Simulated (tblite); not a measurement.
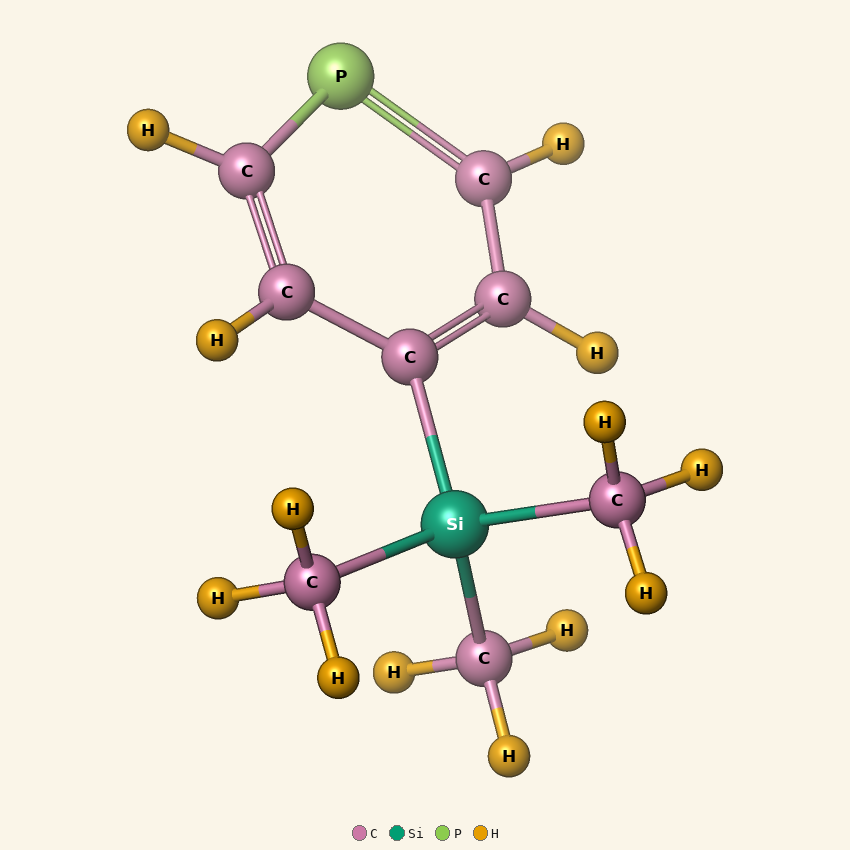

Distant atoms are faded towards the background colour. Computed geometry: GFN2-xTB optimisation. A GFN2-xTB frequency run at this geometry shows a minimum.

Q: List the symmetry elements and name the point group.

A: It has 1 mirror plane, so the point group is Cs. The group has 2 operations. The geometry is achiral, and symmetry allows a dipole moment.
